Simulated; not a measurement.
# TiGe2N4 under honeycomb AsN, AB: dipole of the cell against applied field, fitted and tested on a withheld row

System: TiGe2N4 under honeycomb AsN, AB, 5 N, 2 Ge, 1 Ti and 1 As in the cell. Cell as run: a = 3.020, b = 3.020, c = 29.520 Å, angles 90.0, 90.0, 120.0°, 9 atoms. From the study “Stack of TiGe2N4 under honeycomb AsN, shifted by a third of the diagonal in a perpendicular field”.

Method: plane-wave DFT, PBE-D3(BJ), built-in PAW; response to a field along the normal, atoms held. The program's warnings: vacuum below Fermi and xc potential rough in thin density. Semilocal functionals give gaps that are too small, and excitons are not included. Spin-orbit coupling is left out. The outer anions sit over the metal atoms, one of several polytypes of such layers and not the lowest for every compound.

The table, with one value held back:

```
applied field (V/Å)  dipole of the cell (e·Å)
               -0.2                   -0.0243
               -0.1                         ?
                  0                    0.0771
                0.1                    0.1276
                0.2                    0.1780
               0.35                    0.2536
```

Q: Choose a law, fit it, and give the withheld dipole of the cell (applied field = -0.1 V/Å).

**Law.** In a weak field the induced dipole is proportional to the field, so the points should lie on a straight line whose intercept is the permanent dipole. In symbols, p = c0 + c1 F, with dipole of the cell in e·Å.

**Fit.** Least squares on 5 rows: the means are 0.09 for F and 0.1224 for the value; the sums about the means are Sxx = 0.172 and Sxy = 0.0869. So c1 = Sxy/Sxx = 0.505233 and c0 = 0.1224 − c1 × 0.09 = 0.076929.

```
applied field (V/Å)  computed       fit  computed − fit
               -0.2   -0.0243  -0.02412        -0.00018
                  0    0.0771   0.07693         0.00017
                0.1    0.1276   0.12745         0.00015
                0.2    0.1780   0.17798         0.00002
               0.35    0.2536   0.25376        -0.00016
```

The slope, 0.505 e Å²/V, is the response of the cell; times 14.40 eV Å it is a polarisability volume α of 7.28 Å³. Over the cell's area of 7.901 Å², 4πα/A = 11.6 Å, which in a slab model is d (1 − 1/ε).

**Prediction.** At applied field = -0.1 V/Å the law predicts 0.02641 e·Å. The computed value is 0.0265 e·Å, 0.00009 above the prediction. The row lies between fitted rows, so this is an interpolation. The miss is smaller than the rms residual of the fit, 0.00015.

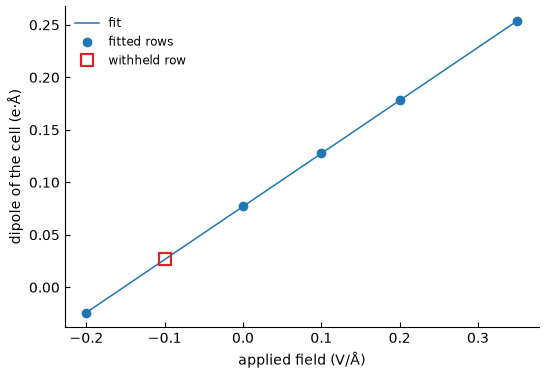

The rows, the fitted law and the withheld row.

Wall times in the study that this comes from, which may hold more runs than are used here (PBE-D3(BJ), TiGe2AsN5, 9 atoms, k-mesh 18×18×1, cutoff 420 eV), all on 4 threads of Arm Neoverse V2, shared host:

| run | runs | wall time |
| --- | --- | --- |
| SCF, bands and DOS | 2 | 37 to 44 s each |
| SCF and bands | 4 | 26 to 29 s each |

[Logs are printed without paths, hosts, clocks, repeated set-up lines and the standing remarks that a program may print on its own settings, such as how far it seeks lower states.]

[Hosts, paths, dates, database ids (printed as entryN), source tags and the programs' standing remarks are cut or masked in the printed files.]

[Maps of the electrostatic potential energy from the program leave out the sawtooth potential of an applied field or a dipole correction, so their vacuum need not be flat; planar profiles and work functions include it.]
